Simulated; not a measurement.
SiNH6F: nudged elastic band (part 2 of 2)

SiNH6F; RKS PBE0-D4/def2-SVP. It belongs to a series of runs on one base structure; here: band between the two ends.

Geometry of the input (Å):
```
Si -0.1124  0.2214  0.0998
N  0.0780  -0.0989  1.8294
H  -0.7830  -0.2529  2.3510
H  0.6482  0.5727  2.3402
H  1.2546  0.3441  -0.4723
H  -0.8680  1.4834  -0.1815
H  -0.8625  -0.9240  -0.4802
F  1.3759  -2.3088  1.2684
H  0.9301  -1.5572  1.6446
```

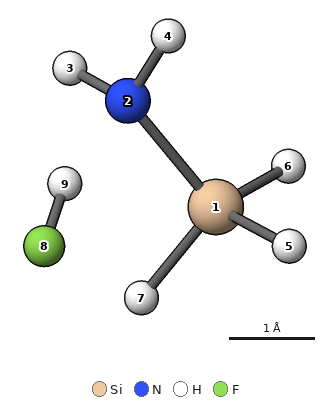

Figure 1. The input geometry (ball-and-stick view, seen at a tilt; atoms are numbered from 1 in the order of the input).

### The program's output, continued
```
NEB iter  46: max|band force component| = 8.396e-2 eV/Å  barrier→ = 0.5790 eV  barrier← = 1.1178 eV  CI = image 3  Δτ_max = 0.0001 Å  (133 SCF iters)
NEB iter  47: max|band force component| = 7.817e-2 eV/Å  barrier→ = 0.5790 eV  barrier← = 1.1178 eV  CI = image 3  Δτ_max = 0.0001 Å  (107 SCF iters)
NEB iter  48: max|band force component| = 6.941e-2 eV/Å  barrier→ = 0.5790 eV  barrier← = 1.1178 eV  CI = image 3  Δτ_max = 0.0001 Å  (109 SCF iters)
NEB iter  49: max|band force component| = 6.022e-2 eV/Å  barrier→ = 0.5790 eV  barrier← = 1.1178 eV  CI = image 3  Δτ_max = 0.0002 Å  (112 SCF iters)
the calculation of the forces begins
reference -12169.82897023 eV, -447.2329656496 hartree; 18, 18 occupied and 58, 58 virtual orbitals, 800 factors
799 factors; integrals over basis functions are off by at most 8.8e-4 eV
mean field evaluation 2272: about -12168.7170 eV, gradient 1.5e0 eV
mean field -12168.73254984 eV, -447.1926729436 hartree, gradient 1.6e-5 eV, S^2 0.000000; 1 other end points of the search recorded, 0 dependent functions left out
the calculation of the forces begins
reference -12168.73257291 eV, -447.1926737913 hartree; 18, 18 occupied and 58, 58 virtual orbitals, 799 factors
NEB iter  50: max|band force component| = 4.897e-2 eV/Å  barrier→ = 0.5790 eV  barrier← = 1.1178 eV  CI = image 3  Δτ_max = 0.0000 Å  (282 SCF iters)
```

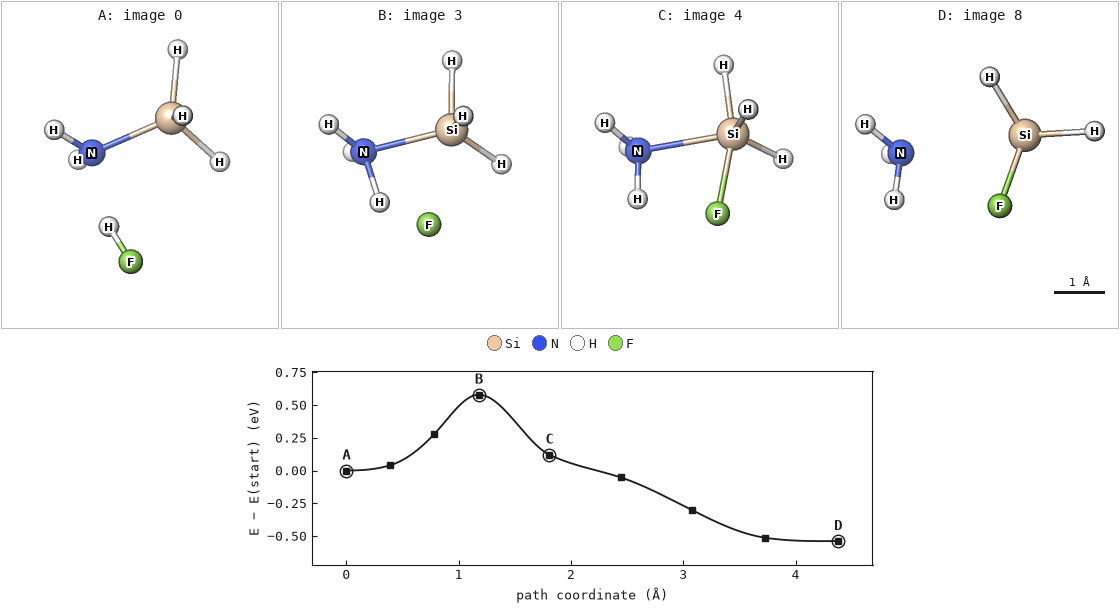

Figure 2. Images of the last band (counted from 0; ball-and-stick, seen at a tilt) above the energy along the path; the line is a cubic interpolation that uses the forces. The highest image is number 3, 0.579 eV above the start and 1.118 eV above the end (the climbing image); the end lies 0.539 eV below the start. The path is 4.38 Å long. The band converged in 50 iterations.

```
Total energy: -12168.83618995 eV, -447.1964816473 hartree
Atom 0 at     0.077566    -0.090444     0.108408 Å, force     0.000183    -0.003909    -0.001376 eV/Å
Atom 1 at     0.116259    -0.182447     1.986746 Å, force     0.009137     0.004071     0.000244 eV/Å
Atom 2 at    -0.798201    -0.231957     2.434109 Å, force     0.004608    -0.017326     0.002607 eV/Å
Atom 3 at     0.660715     0.551635     2.438194 Å, force    -0.007433     0.007061    -0.006716 eV/Å
Atom 4 at     1.376432     0.269698    -0.517697 Å, force     0.005042     0.002643     0.012833 eV/Å
Atom 5 at    -0.698711     1.210300    -0.015855 Å, force     0.003977    -0.000831    -0.007138 eV/Å
Atom 6 at    -0.856178    -1.062518    -0.517497 Å, force    -0.006717     0.001840     0.002562 eV/Å
Atom 7 at     1.087653    -1.788197     0.740533 Å, force    -0.011735    -0.004763    -0.008332 eV/Å
Atom 8 at     0.695467    -1.196270     1.742360 Å, force     0.002937     0.011215     0.005316 eV/Å
Dipole moment:    -0.237370     0.400912     0.635731 e Å
this run last wrote the band of iteration 50 to [file]
```

### The last band as extended XYZ (Å, eV, eV/Å)
```
9
Properties=species:S:1:pos:R:3:forces:R:3 image=0 energy=-12169.41516
Si   -0.1124    0.2214    0.0998   -0.0063   0.0059  -0.0046
N     0.0780   -0.0989    1.8294    0.0069  -0.0038   0.0182
H    -0.7830   -0.2529    2.3510    0.0074   0.0019  -0.0111
H     0.6482    0.5727    2.3402   -0.0079  -0.0034  -0.0005
H     1.2546    0.3441   -0.4723   -0.0017  -0.0030   0.0004
H    -0.8680    1.4834   -0.1815    0.0008   0.0009  -0.0040
H    -0.8625   -0.9240   -0.4802    0.0007   0.0003   0.0023
F     1.3759   -2.3088    1.2684   -0.0018   0.0023   0.0008
H     0.9301   -1.5572    1.6446    0.0019  -0.0012  -0.0015
9
Properties=species:S:1:pos:R:3:forces:R:3 image=1 energy=-12169.37524
Si   -0.0696    0.1471    0.1333   -0.0527   0.0856  -0.0015
N     0.0669   -0.0979    1.8915   -0.0075   0.0277  -0.0398
H    -0.8174   -0.1891    2.3885    0.0079  -0.0198  -0.0100
H     0.6399    0.5841    2.3853   -0.0050   0.0091  -0.0237
H     1.3032    0.2696   -0.4241   -0.0299   0.0199   0.0362
H    -0.8223    1.4015   -0.1669   -0.0446   0.0801  -0.0651
H    -0.8226   -1.0041   -0.4317   -0.0041   0.0385   0.0267
F     1.3028   -2.1393    1.0271    0.0780  -0.1537   0.1020
H     0.8801   -1.4921    1.5963    0.0578  -0.0876  -0.0247
9
Properties=species:S:1:pos:R:3:forces:R:3 image=2 energy=-12169.13722
Si   -0.0007    0.0366    0.1368   -0.1886   0.3099   0.0708
N     0.0878   -0.1336    1.9439   -0.0563   0.1126  -0.1036
H    -0.8121   -0.2023    2.4158   -0.0237   0.0457  -0.0358
H     0.6435    0.5758    2.4190   -0.0384   0.0543  -0.0467
H     1.3447    0.2500   -0.4647   -0.0754  -0.0384   0.1292
H    -0.7575    1.3011   -0.0819   -0.1348   0.2268  -0.1484
H    -0.8235   -1.0478   -0.4676    0.0691   0.0516   0.1166
F     1.1759   -1.9346    0.8773    0.1906  -0.3576   0.3183
H     0.8027   -1.3655    1.6207    0.2576  -0.4048  -0.3005
9
Properties=species:S:1:pos:R:3:forces:R:3 image=3 energy=-12168.83617
Si    0.0776   -0.0904    0.1084    0.0002  -0.0039  -0.0014
N     0.1163   -0.1824    1.9867    0.0091   0.0041   0.0002
H    -0.7982   -0.2320    2.4341    0.0046  -0.0173   0.0026
H     0.6607    0.5516    2.4382   -0.0074   0.0071  -0.0067
H     1.3764    0.2697   -0.5177    0.0050   0.0026   0.0128
H    -0.6987    1.2103   -0.0159    0.0040  -0.0008  -0.0071
H    -0.8562   -1.0625   -0.5175   -0.0067   0.0018   0.0026
F     1.0877   -1.7882    0.7405   -0.0117  -0.0048  -0.0083
H     0.6955   -1.1963    1.7424    0.0029   0.0112   0.0053
9
Properties=species:S:1:pos:R:3:forces:R:3 image=4 energy=-12169.29461
Si    0.1794   -0.2357    0.0295    0.0790  -0.1266  -0.0645
N     0.1188   -0.2143    2.0402    0.0080  -0.0223   0.0418
H    -0.8184   -0.1999    2.4408   -0.0123   0.0092   0.0051
H     0.6657    0.5366    2.4609   -0.0091   0.0148   0.0033
H     1.3717    0.3275   -0.6803   -0.0085   0.0446  -0.1260
H    -0.6110    1.0928    0.0993    0.0700  -0.1034   0.1064
H    -0.9013   -1.0401   -0.6229   -0.0320   0.0278  -0.1178
F     1.0722   -1.6659    0.4764   -0.0298   0.0816  -0.2138
H     0.5838   -1.1212    2.1553   -0.0655   0.0743   0.3655
9
Properties=species:S:1:pos:R:3:forces:R:3 image=5 energy=-12169.46800
Si    0.2440   -0.2391   -0.0351    0.0333  -0.0022  -0.0404
N     0.0649   -0.2821    2.0919   -0.0139  -0.0164   0.0284
H    -0.8884   -0.1883    2.4392   -0.0423   0.0065   0.0041
H     0.6111    0.4868    2.4826   -0.0311  -0.0343   0.0302
H     1.2190    0.2640   -1.0645   -0.0617  -0.0265  -0.1792
H    -0.4197    1.1148    0.2224    0.0911   0.0068   0.0452
H    -0.9220   -1.0182   -0.5559   -0.0048   0.0104   0.0172
F     1.2752   -1.4944    0.4254    0.0878   0.0779  -0.0285
H     0.4768   -1.1638    2.3933   -0.0584  -0.0221   0.1230
9
Properties=species:S:1:pos:R:3:forces:R:3 image=6 energy=-12169.71961
Si    0.2842   -0.2147   -0.1373    0.0378   0.0179  -0.0651
N    -0.0125   -0.3366    2.1588   -0.0379  -0.0013   0.0372
H    -0.9511   -0.2605    2.5442   -0.0709  -0.0192   0.0419
H     0.5329    0.4437    2.5286   -0.0578  -0.0806   0.0258
H     1.0217    0.1320   -1.4006   -0.1320  -0.0948  -0.2285
H    -0.1572    1.1683    0.2571    0.1964   0.0407   0.0282
H    -0.9373   -1.0091   -0.4610    0.0017   0.0034   0.0832
F     1.4533   -1.2475    0.4279    0.1441   0.1890   0.0087
H     0.4270   -1.1958    2.4817   -0.0812  -0.0550   0.0686
9
Properties=species:S:1:pos:R:3:forces:R:3 image=7 energy=-12169.92789
Si    0.3266   -0.1769   -0.2530    0.0186   0.0101  -0.0285
N    -0.0892   -0.3560    2.2379   -0.0033   0.0279   0.0203
H    -1.0072   -0.4384    2.6697   -0.0405  -0.0113   0.0122
H     0.3827    0.4346    2.6776   -0.0366  -0.0504   0.0013
H     0.8440   -0.0338   -1.6567   -0.0697  -0.0473  -0.0757
H     0.1497    1.2312    0.1997    0.0875   0.0131  -0.0036
H    -0.9503   -0.9391   -0.3444    0.0128   0.0071   0.0511
F     1.5527   -1.0558    0.3973    0.0626   0.0889  -0.0151
H     0.4521   -1.1860    2.4712   -0.0314  -0.0382   0.0380
9
Properties=species:S:1:pos:R:3:forces:R:3 image=8 energy=-12169.95396
Si    0.3654   -0.1557   -0.3181   -0.0013   0.0011  -0.0014
N    -0.1100   -0.3436    2.2964    0.0090   0.0021   0.0032
H    -1.0069   -0.7083    2.6134   -0.0039   0.0011  -0.0014
H     0.0943    0.4779    2.8636   -0.0018  -0.0004  -0.0048
H     0.7361   -0.1305   -1.7742    0.0013  -0.0003  -0.0026
H     0.4427    1.2560    0.1441   -0.0012  -0.0017   0.0027
H    -0.9925   -0.7599   -0.2564    0.0012  -0.0005   0.0035
F     1.5347   -1.1139    0.3107   -0.0020   0.0024   0.0028
H     0.5972   -1.0422    2.5197   -0.0013  -0.0037  -0.0020
```

### Results in brief

```csv
quantity,value
outcome,converged
"highest image above the start",0.579 eV
"highest image above the end",1.118 eV
wall time,11 min
peak memory,0.13 GiB
```

### Notes

Whether the highest image is a saddle point, and of what order, was not checked.

Hardware: one thread of Arm Neoverse V2. The host was shared with other jobs. The program was a development build.
